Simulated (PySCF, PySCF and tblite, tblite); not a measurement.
**2-pyrrolidinone (C₄H₇NO): a path driven as ring inversion, and NMR exchange**

Aim: the barrier and rate of ring inversion in 2-pyrrolidinone (C₄H₇NO) (`O=C1CCCN1`), and what it does to NMR lines.

Computed with tblite 0.8.0 (tight binding) and PySCF 2.14.0 (DFT, with response routines of our own); each step states its level. Atoms count from 0 throughout.

## 1. The molecule as given

13 atoms, charge 0, multiplicity 1; geometry from: force field or distance geometry start.

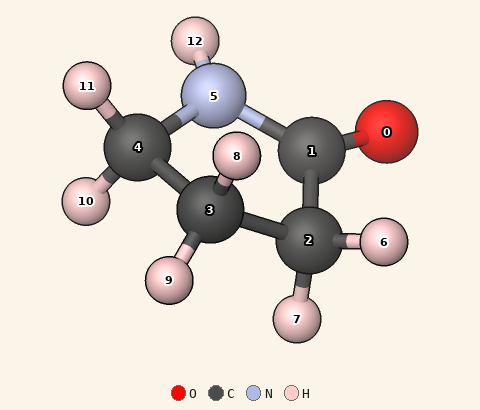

The starting geometry (oxygen red, carbon dark grey, nitrogen light blue, hydrogen pink), atoms numbered.

## 2. GFN2-xTB relaxation, start minimum

The job: settings as JSON, then the geometry in Å.

```
{"job": {"xc": "GFN2-xTB", "basis": "xTB", "kind": "relax"}, "charge": 0, "multiplicity": 1}
O      2.173400    -1.251100     0.570600
C      1.118700    -0.679700     0.277400
C      0.897700     0.801500     0.257500
C     -0.466700     0.927000    -0.449100
C     -1.155200    -0.390500    -0.097700
N     -0.072300    -1.314300    -0.014400
H      1.676100     1.318800    -0.309400
H      0.850900     1.184600     1.285400
H     -0.308600     0.989600    -1.523600
H     -1.040900     1.794800    -0.117100
H     -1.658200    -0.349700     0.865400
H     -1.863900    -0.714800    -0.872200
H     -0.155400    -2.315600     0.109500
```

Started as:

```console
OMP_NUM_THREADS=1 python ens_run.py task.json out
```

One launch serves the whole session.

The program printed:

```text
step      E/eV     max force
  0    -520.77322    2.280
  1    -520.82498    2.393
  2    -520.85924    0.823
  3    -520.86664    0.279
  4    -520.87079    0.171
  5    -520.87337    0.118
  6    -520.87432    0.084
  7    -520.87568    0.114
  8    -520.87660    0.105
  9    -520.87730    0.087
 10    -520.87786    0.059
 11    -520.87842    0.062
 12    -520.87891    0.064
 13    -520.87935    0.065
 14    -520.87978    0.059
 15    -520.88020    0.073
 16    -520.88055    0.059
 17    -520.88079    0.042
 18    -520.88097    0.038
 19    -520.88116    0.039
 20    -520.88134    0.044
 21    -520.88148    0.030
 22    -520.88159    0.028
 23    -520.88171    0.031
 24    -520.88184    0.040
 25    -520.88196    0.038
 26    -520.88203    0.021
 27    -520.88207    0.014
 28    -520.88209    0.014
 29    -520.88211    0.016
 30    -520.88215    0.020
 31    -520.88219    0.018
 32    -520.88223    0.021
 33    -520.88226    0.014
 34    -520.88228    0.011
 35    -520.88230    0.011
 36    -520.88232    0.017
 37    -520.88234    0.020
 38    -520.88237    0.014
 39    -520.88238    0.009
 40    -520.88239    0.008
 41    -520.88240    0.012
 42    -520.88242    0.012
 43    -520.88243    0.015
 44    -520.88245    0.016
 45    -520.88247    0.013
 46    -520.88250    0.019
 47    -520.88253    0.017
 48    -520.88255    0.012
 49    -520.88256    0.011
 50    -520.88258    0.011
 51    -520.88259    0.012
 52    -520.88260    0.008
 53    -520.88260    0.005
 54    -520.88260    0.005
 55    -520.88261    0.004
 56    -520.88261    0.003
```

The energy fell by 0.109 eV, and the atoms moved 0.06 Å (root mean square).

## 3. Relaxed scan, ring torsion 0 driven

The job: settings as JSON, then the geometry in Å.

```
{"job": {"xc": "GFN2-xTB", "basis": "xTB", "coordinate": [["t", [5, 1, 2, 3], 1.0]], "kind": "drive"}, "charge": 0, "multiplicity": 1}
O      2.182389    -1.263422     0.530948
C      1.140393    -0.698664     0.301510
C      0.896740     0.803533     0.231482
C     -0.473640     0.931271    -0.432331
C     -1.160596    -0.402915    -0.110616
N     -0.045614    -1.300133     0.066632
H      1.694657     1.302478    -0.313602
H      0.890992     1.187404     1.253399
H     -0.354970     1.033570    -1.511210
H     -1.044008     1.782052    -0.065822
H     -1.755022    -0.333877     0.810588
H     -1.813244    -0.743724    -0.917981
H     -0.162467    -2.297086     0.139274
```

The program printed:

```text
point  coordinate     E/eV
  0     -7.600     -520.87496
  1     -0.300     -520.85902
  2      7.500     -520.87570
  3     14.600     -520.88048
```

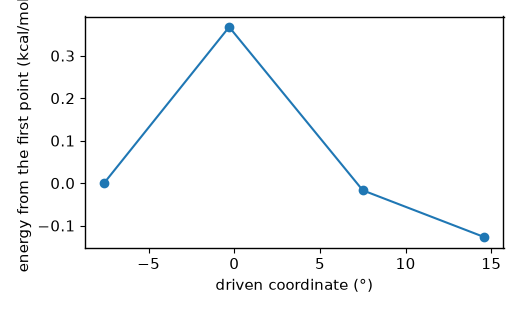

Energy along the scan.

## 4. Nudged elastic band, leg 1

Changed since step 3:

```diff
@@ -1,2 +1,2 @@
-{"job": {"xc": "GFN2-xTB", "basis": "xTB", "coordinate": [["t", [5, 1, 2, 3], 1.0]], "kind": "drive"}, "charge": 0, "multiplicity": 1}
+{"job": {"xc": "GFN2-xTB", "basis": "xTB", "kind": "neb"}, "charge": 0, "multiplicity": 1}
 O      2.182389    -1.263422     0.530948
```

The program printed:

```text
image   E - E0 / eV
  0       0.0000
  1       0.0065
  2       0.0186
  3       0.0291
  4       0.0217
  5       0.0065
  6       0.0000
```

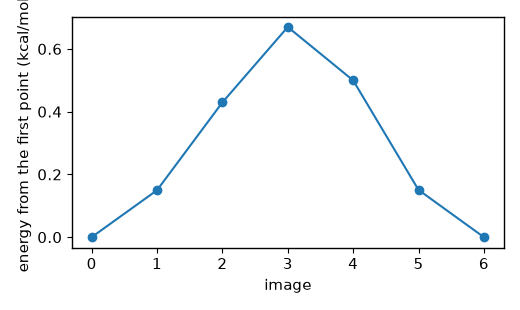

Energy along the band.

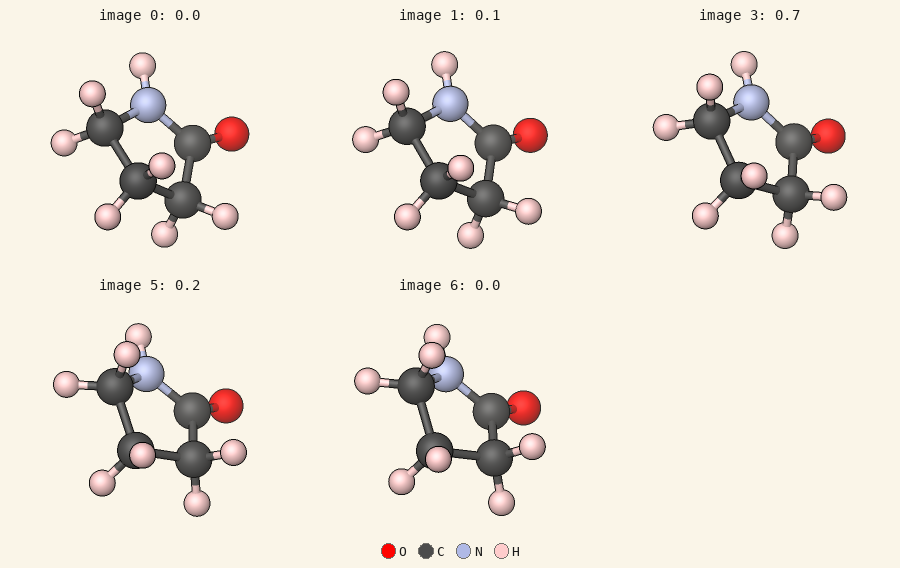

Images along the band, with energies in kcal/mol.

## 5. Saddle search, leg 1

The job: settings as JSON, then the geometry in Å.

```
{"job": {"xc": "GFN2-xTB", "basis": "xTB", "kind": "saddle"}, "charge": 0, "multiplicity": 1}
O      2.114060    -1.242486     0.824703
C      1.118338    -0.693009     0.417069
C      0.944385     0.790245     0.127596
C     -0.512931     0.962827    -0.313363
C     -1.147060    -0.439138    -0.219011
N     -0.048487    -1.302672     0.127798
H      1.652880     1.082357    -0.647389
H      1.186900     1.356622     1.026128
H     -0.569461     1.341182    -1.332784
H     -1.040060     1.663071     0.332144
H     -1.920714    -0.476441     0.557372
H     -1.601191    -0.750793    -1.165399
H     -0.176658    -2.291765     0.265137
```

The program printed:

```text
step      E/eV     max force
  0    -520.85356   0.0536
  1    -520.85600   0.1023
  2    -520.85559   0.0292
  3    -520.85638   0.0625
  4    -520.85625   0.0185
  5    -520.85654   0.0278
  6    -520.85656   0.0000
lowest wavenumbers (cm-1): -113.6 133.1 461.4 482.7 534.3 614.6
```

Point group Cs; 1 imaginary mode, 114i cm⁻¹, carried by C3, H9, H8, C2. Steps downhill from it reached both ends.

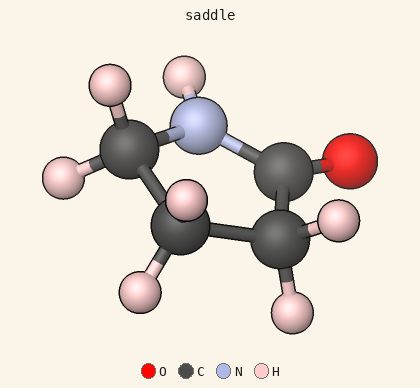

The saddle point.

## 6. Shieldings, start: PBE0/pcSseg-1

The job: settings as JSON, then the geometry in Å.

```
{"job": {"kind": "nmr", "xc": "PBE0", "basis": "pcSseg-1", "pop": false}, "charge": 0, "multiplicity": 1}
O      2.182389    -1.263422     0.530948
C      1.140393    -0.698664     0.301510
C      0.896740     0.803533     0.231482
C     -0.473640     0.931271    -0.432331
C     -1.160596    -0.402915    -0.110616
N     -0.045614    -1.300133     0.066632
H      1.694657     1.302478    -0.313602
H      0.890992     1.187404     1.253399
H     -0.354970     1.033570    -1.511210
H     -1.044008     1.782052    -0.065822
H     -1.755022    -0.333877     0.810588
H     -1.813244    -0.743724    -0.917981
H     -0.162467    -2.297086     0.139274
```

The program printed:

```text
coarse grid: 10832 points
cycle   1  E = -286.0969306858  dE =  1.035e+00  |g| = 8.139e-01  |ddm| = 3.181e+00
cycle   2  E = -285.6767464089  dE =  4.202e-01  |g| = 1.675e+00  |ddm| = 2.387e+00
cycle   3  E = -286.2229655362  dE = -5.462e-01  |g| = 1.870e-01  |ddm| = 1.805e+00
cycle   4  E = -286.2298861789  dE = -6.921e-03  |g| = 7.175e-02  |ddm| = 1.840e-01
cycle   5  E = -286.2309301121  dE = -1.044e-03  |g| = 1.468e-02  |ddm| = 5.220e-02
cycle   6  E = -286.2309718821  dE = -4.177e-05  |g| = 5.699e-03  |ddm| = 1.428e-02
cycle   7  E = -286.2309785869  dE = -6.705e-06  |g| = 9.340e-04  |ddm| = 4.457e-03
final grid: 104640 points
cycle   8  E = -286.2753928020  dE = -1.368e-05  |g| = 1.280e-02  |ddm| = 2.296e-02
cycle   9  E = -286.2753046445  dE =  8.816e-05  |g| = 2.502e-02  |ddm| = 2.720e-02
cycle  10  E = -286.2754249883  dE = -1.203e-04  |g| = 2.009e-03  |ddm| = 1.917e-02
cycle  11  E = -286.2754258616  dE = -8.733e-07  |g| = 1.770e-04  |ddm| = 1.580e-03
cycle  12  E = -286.2754258678  dE = -6.243e-09  |g| = 6.659e-05  |ddm| = 2.436e-04
cycle  13  E = -286.2754258686  dE = -7.744e-10  |g| = 2.942e-05  |ddm| = 7.386e-05
converged SCF energy = -286.2754258686

GIAO shielding tensors (ppm)
atom      isotropic    diamagn.    paramagn.     s11        s22        s33       span
  0 O      -62.532     397.119    -459.652   -349.123   -191.141    352.668    701.791
  1 C       11.151     244.836    -233.686    -76.220     41.699     67.973    144.193
  2 C      155.580     251.651     -96.071    138.958    153.943    173.839     34.881
  3 C      162.339     247.658     -85.319    142.877    169.419    174.720     31.843
  4 C      142.617     244.384    -101.766    123.299    136.337    168.216     44.917
  5 N      141.228     328.261    -187.033     37.222    143.784    242.679    205.458
  6 H       29.675      29.657       0.018     25.793     27.926     35.305      9.512
  7 H       29.599      29.794      -0.195     25.955     27.789     35.052      9.098
  8 H       29.604      30.062      -0.458     24.804     27.845     36.163     11.359
  9 H       29.764      29.635       0.129     25.860     27.221     36.211     10.351
 10 H       28.204      29.301      -1.097     23.610     26.549     34.454     10.844
 11 H       28.319      28.971      -0.652     24.252     26.360     34.346     10.094
 12 H       27.624      32.262      -4.638     22.617     24.735     35.520     12.903
```

Run time: 18 s. Hardware: 1 thread of Arm Neoverse N1, shared host; peak memory 0.66 GiB.

Key values: HOMO -7.05 eV, LUMO 1.03 eV; dipole 4.19 D.

## 7. Shieldings, saddle of leg 1: PBE0/pcSseg-1

The job: settings as JSON, then the geometry in Å.

```
{"job": {"kind": "nmr", "xc": "PBE0", "basis": "pcSseg-1", "pop": false}, "charge": 0, "multiplicity": 1}
O      2.131543    -1.249599     0.770647
C      1.121068    -0.693774     0.411423
C      0.947082     0.788478     0.118303
C     -0.516781     0.965360    -0.297326
C     -1.145592    -0.440802    -0.228656
N     -0.066754    -1.292755     0.198039
H      1.646159     1.076519    -0.666172
H      1.203491     1.356429     1.012039
H     -0.591928     1.368454    -1.305723
H     -1.034841     1.648517     0.373424
H     -1.973342    -0.480934     0.488301
H     -1.526901    -0.763222    -1.204083
H     -0.193205    -2.282671     0.329784
```

The program printed:

```text
coarse grid: 10832 points
cycle   1  E = -286.0947235142  dE =  1.027e+00  |g| = 8.151e-01  |ddm| = 3.198e+00
cycle   2  E = -285.6704985185  dE =  4.242e-01  |g| = 1.681e+00  |ddm| = 2.389e+00
cycle   3  E = -286.2210406723  dE = -5.505e-01  |g| = 1.862e-01  |ddm| = 1.806e+00
cycle   4  E = -286.2278844625  dE = -6.844e-03  |g| = 7.220e-02  |ddm| = 1.823e-01
cycle   5  E = -286.2289410433  dE = -1.057e-03  |g| = 1.477e-02  |ddm| = 5.133e-02
cycle   6  E = -286.2289833422  dE = -4.230e-05  |g| = 5.732e-03  |ddm| = 1.392e-02
cycle   7  E = -286.2289901507  dE = -6.808e-06  |g| = 9.333e-04  |ddm| = 4.353e-03
final grid: 104640 points
cycle   8  E = -286.2736658067  dE = -1.358e-05  |g| = 1.305e-02  |ddm| = 2.394e-02
cycle   9  E = -286.2735747919  dE =  9.101e-05  |g| = 2.543e-02  |ddm| = 2.783e-02
cycle  10  E = -286.2736993325  dE = -1.245e-04  |g| = 2.062e-03  |ddm| = 1.956e-02
cycle  11  E = -286.2737002528  dE = -9.203e-07  |g| = 1.908e-04  |ddm| = 1.594e-03
cycle  12  E = -286.2737002602  dE = -7.400e-09  |g| = 6.404e-05  |ddm| = 2.349e-04
cycle  13  E = -286.2737002609  dE = -6.880e-10  |g| = 3.095e-05  |ddm| = 6.731e-05
converged SCF energy = -286.2737002609

GIAO shielding tensors (ppm)
atom      isotropic    diamagn.    paramagn.     s11        s22        s33       span
  0 O      -56.189     397.235    -453.424   -337.547   -185.370    354.349    691.896
  1 C       11.355     244.553    -233.198    -73.500     45.020     62.546    136.046
  2 C      157.634     250.861     -93.227    138.770    155.566    178.565     39.795
  3 C      167.085     248.304     -81.219    142.926    176.663    181.667     38.742
  4 C      143.935     243.472     -99.537    122.474    137.121    172.209     49.735
  5 N      141.964     328.156    -186.191     35.331    140.589    249.973    214.642
  6 H       29.494      29.506      -0.012     25.336     28.070     35.076      9.741
  7 H       29.494      29.506      -0.012     25.336     28.070     35.077      9.741
  8 H       29.568      29.887      -0.318     24.928     27.707     36.071     11.143
  9 H       29.568      29.887      -0.318     24.928     27.707     36.071     11.143
 10 H       28.185      28.978      -0.793     23.707     26.537     34.311     10.604
 11 H       28.185      28.979      -0.793     23.707     26.537     34.311     10.604
 12 H       27.745      32.215      -4.470     22.645     24.780     35.810     13.165
```

It took 19 s on 1 thread of Arm Neoverse N1, shared host; peak memory 0.67 GiB.

This run: HOMO -7.06 eV, LUMO 1.04 eV; dipole 4.21 D.

## 8. The path in numbers

The job: settings as JSON, then the geometry in Å.

```
{"job": {"smiles": "O=C1CCCN1", "charge": 0, "mult": 1, "motion": "ring", "what": "5-membered ring", "atoms": [1, 2, 3, 4, 5], "ring": [1, 2, 3, 4, 5], "study": "path", "level": {"kind": "nmr", "xc": "PBE0", "basis": "pcSseg-1"}, "fields": [60, 200, 300], "first": 4, "seed": 306, "kind": "path"}, "charge": 0, "multiplicity": 1}
O      2.182389    -1.263422     0.530948
C      1.140393    -0.698664     0.301510
C      0.896740     0.803533     0.231482
C     -0.473640     0.931271    -0.432331
C     -1.160596    -0.402915    -0.110616
N     -0.045614    -1.300133     0.066632
H      1.694657     1.302478    -0.313602
H      0.890992     1.187404     1.253399
H     -0.354970     1.033570    -1.511210
H     -1.044008     1.782052    -0.065822
H     -1.755022    -0.333877     0.810588
H     -1.813244    -0.743724    -0.917981
H     -0.162467    -2.297086     0.139274
```

The program printed:

```text
stationary points (kcal/mol above the start)
  n  kind          group   xTB      DFT    lowest mode
  0  minimum      C1       0.00     0.00     134.2
  1  saddle       Cs       0.60     1.12    -113.6
  2  minimum      C1       0.00     0.00     134.1

GFN2-xTB energies: T/K, barrier G, reaction G (kcal/mol), k forward, k back (1/s)
 150.00     0.57    -0.00   4.69e+11   4.69e+11
 200.00     0.63    -0.00   8.43e+11   8.42e+11
 250.00     0.73    -0.00   1.21e+12    1.2e+12
 298.15     0.83    -0.00   1.53e+12   1.52e+12
 350.00     0.96    -0.00   1.83e+12   1.83e+12
 400.00     1.10    -0.00   2.09e+12   2.08e+12
 500.00     1.41    -0.00   2.51e+12    2.5e+12

PBE0/pcSseg-1 + D3(BJ) energies: T/K, barrier G, reaction G (kcal/mol), k forward, k back (1/s)
 150.00     1.09    -0.00   8.16e+10   8.15e+10
 200.00     1.16    -0.00   2.27e+11   2.27e+11
 250.00     1.25    -0.00   4.23e+11   4.22e+11
 298.15     1.35    -0.00   6.33e+11   6.31e+11
 350.00     1.48    -0.00   8.65e+11   8.62e+11
 400.00     1.62    -0.00   1.08e+12   1.08e+12
 500.00     1.94    -0.00   1.48e+12   1.48e+12
```

Barriers by level (kcal/mol; entropies in cal/(mol K)). Zero-point and thermal terms come from xTB in every row. ΔG‡ leaves symmetry out; the rate counts one path; effective ΔG‡, where given, is the barrier that would give that rate by Eyring's equation alone:

```
                 level   ΔE‡  with zero-point   ΔH‡   ΔS‡  ΔG‡ (298 K)  ΔE of reaction  k at 298 K (1/s)  effective ΔG‡
              GFN2-xTB  0.60             0.50  0.11  -2.4         0.83            0.00           1.5e+12           0.83
PBE0/pcSseg-1 + D3(BJ)  1.12             1.02  0.63  -2.4         1.35            0.00           6.3e+11           1.35
```

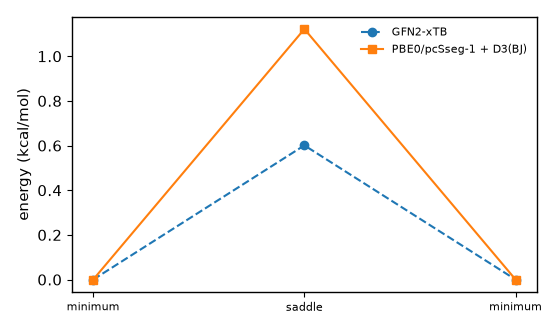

The xTB stationary points, at both levels.

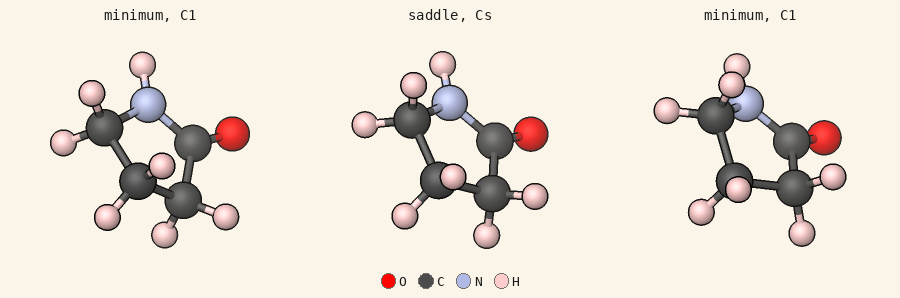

The stationary points in order.

Sites that the driver pairs across this motion, and where their lines would merge (no couplings; faster rotations or exchange between molecules can average them sooner):

```
nucleus  sites: shielding (ppm)  proton frequency (MHz)  spread (Hz)  coalescence (K)  lines at 298 K
     1H    H8: 29.60; H9: 29.76                      60           10         below 40               1
     1H    H8: 29.60; H9: 29.76                     200           32         below 40               1
     1H    H8: 29.60; H9: 29.76                     300           48         below 40               1
     1H  H10: 28.20; H11: 28.32                      60            7         below 40               1
     1H  H10: 28.20; H11: 28.32                     200           23         below 40               1
     1H  H10: 28.20; H11: 28.32                     300           34         below 40               1
     1H    H6: 29.68; H7: 29.60                      60            5         below 40               1
     1H    H6: 29.68; H7: 29.60                     200           15         below 40               1
     1H    H6: 29.68; H7: 29.60                     300           23         below 40               1
```

## 9. Shieldings, start: PBE0/6-31G*

The job: settings as JSON, then the geometry in Å.

```
{"job": {"kind": "nmr", "xc": "PBE0", "basis": "6-31G*", "pop": false}, "charge": 0, "multiplicity": 1}
O      2.182389    -1.263422     0.530948
C      1.140393    -0.698664     0.301510
C      0.896740     0.803533     0.231482
C     -0.473640     0.931271    -0.432331
C     -1.160596    -0.402915    -0.110616
N     -0.045614    -1.300133     0.066632
H      1.694657     1.302478    -0.313602
H      0.890992     1.187404     1.253399
H     -0.354970     1.033570    -1.511210
H     -1.044008     1.782052    -0.065822
H     -1.755022    -0.333877     0.810588
H     -1.813244    -0.743724    -0.917981
H     -0.162467    -2.297086     0.139274
```

The program printed:

```text
coarse grid: 10832 points
cycle   1  E = -286.2137868688  dE =  1.043e+00  |g| = 8.132e-01  |ddm| = 3.394e+00
cycle   2  E = -285.7978869194  dE =  4.159e-01  |g| = 1.652e+00  |ddm| = 2.669e+00
cycle   3  E = -286.3455714091  dE = -5.477e-01  |g| = 1.914e-01  |ddm| = 2.001e+00
cycle   4  E = -286.3533298260  dE = -7.758e-03  |g| = 6.643e-02  |ddm| = 2.290e-01
cycle   5  E = -286.3542508275  dE = -9.210e-04  |g| = 1.551e-02  |ddm| = 5.979e-02
cycle   6  E = -286.3543013426  dE = -5.052e-05  |g| = 5.066e-03  |ddm| = 1.650e-02
cycle   7  E = -286.3543067742  dE = -5.432e-06  |g| = 9.765e-04  |ddm| = 4.797e-03
final grid: 104640 points
cycle   8  E = -286.3009300594  dE = -9.082e-06  |g| = 1.181e-02  |ddm| = 2.010e-02
cycle   9  E = -286.3008564574  dE =  7.360e-05  |g| = 2.251e-02  |ddm| = 2.924e-02
cycle  10  E = -286.3009597524  dE = -1.033e-04  |g| = 2.043e-03  |ddm| = 2.018e-02
cycle  11  E = -286.3009606876  dE = -9.353e-07  |g| = 1.621e-04  |ddm| = 1.895e-03
cycle  12  E = -286.3009606931  dE = -5.437e-09  |g| = 5.544e-05  |ddm| = 2.234e-04
cycle  13  E = -286.3009606937  dE = -5.914e-10  |g| = 2.670e-05  |ddm| = 7.869e-05
converged SCF energy = -286.3009606937

GIAO shielding tensors (ppm)
atom      isotropic    diamagn.    paramagn.     s11        s22        s33       span
  0 O      -17.364     394.873    -412.237   -285.201   -137.155    370.262    655.464
  1 C       35.425     243.135    -207.710    -42.458     62.910     85.823    128.281
  2 C      167.488     250.222     -82.734    152.151    166.533    183.780     31.629
  3 C      173.389     245.435     -72.046    155.848    179.346    184.972     29.124
  4 C      154.728     243.539     -88.811    136.715    149.012    178.457     41.741
  5 N      158.825     324.339    -165.514     66.476    164.326    245.675    179.199
  6 H       30.422      29.627       0.795     26.467     28.938     35.861      9.394
  7 H       30.292      29.668       0.624     26.572     28.681     35.623      9.051
  8 H       30.303      29.726       0.577     25.350     28.874     36.685     11.335
  9 H       30.485      29.413       1.072     26.581     28.310     36.565      9.984
 10 H       28.939      29.225      -0.285     24.367     27.513     34.938     10.570
 11 H       29.114      29.080       0.033     25.138     27.427     34.776      9.638
 12 H       28.821      30.366      -1.545     23.719     25.889     36.853     13.134
```

Wall time 12 s (1 thread of Arm Neoverse N1, shared host); peak memory 0.52 GiB.

This run: HOMO -6.72 eV, LUMO 1.41 eV; dipole 3.96 D.

## 10. Single-point energy, saddle of leg 1: PBE0/6-31G*

The job: settings as JSON, then the geometry in Å.

```
{"job": {"kind": "sp", "xc": "PBE0", "basis": "6-31G*", "pop": false}, "charge": 0, "multiplicity": 1}
O      2.131543    -1.249599     0.770647
C      1.121068    -0.693774     0.411423
C      0.947082     0.788478     0.118303
C     -0.516781     0.965360    -0.297326
C     -1.145592    -0.440802    -0.228656
N     -0.066754    -1.292755     0.198039
H      1.646159     1.076519    -0.666172
H      1.203491     1.356429     1.012039
H     -0.591928     1.368454    -1.305723
H     -1.034841     1.648517     0.373424
H     -1.973342    -0.480934     0.488301
H     -1.526901    -0.763222    -1.204083
H     -0.193205    -2.282671     0.329784
```

The program printed:

```text
coarse grid: 10832 points
cycle   1  E = -286.2115021504  dE =  1.035e+00  |g| = 8.140e-01  |ddm| = 3.389e+00
cycle   2  E = -285.7917497077  dE =  4.198e-01  |g| = 1.658e+00  |ddm| = 2.678e+00
cycle   3  E = -286.3435285292  dE = -5.518e-01  |g| = 1.906e-01  |ddm| = 2.007e+00
cycle   4  E = -286.3512127364  dE = -7.684e-03  |g| = 6.681e-02  |ddm| = 2.276e-01
cycle   5  E = -286.3521446109  dE = -9.319e-04  |g| = 1.562e-02  |ddm| = 5.968e-02
cycle   6  E = -286.3521958912  dE = -5.128e-05  |g| = 5.084e-03  |ddm| = 1.638e-02
cycle   7  E = -286.3522013801  dE = -5.489e-06  |g| = 9.741e-04  |ddm| = 4.743e-03
final grid: 104640 points
cycle   8  E = -286.2993271961  dE = -9.688e-06  |g| = 1.202e-02  |ddm| = 2.134e-02
cycle   9  E = -286.2992517792  dE =  7.542e-05  |g| = 2.281e-02  |ddm| = 2.979e-02
cycle  10  E = -286.2993580281  dE = -1.062e-04  |g| = 2.104e-03  |ddm| = 2.058e-02
cycle  11  E = -286.2993590176  dE = -9.895e-07  |g| = 1.772e-04  |ddm| = 1.929e-03
cycle  12  E = -286.2993590242  dE = -6.645e-09  |g| = 5.280e-05  |ddm| = 2.226e-04
cycle  13  E = -286.2993590247  dE = -5.238e-10  |g| = 2.685e-05  |ddm| = 7.486e-05
converged SCF energy = -286.2993590247
```

Wall time 6.2 s (1 thread of Arm Neoverse N1, shared host); peak memory 0.52 GiB.

Key values: HOMO -6.73 eV, LUMO 1.48 eV; dipole 3.98 D.

(Continued in part 2 of 2.)
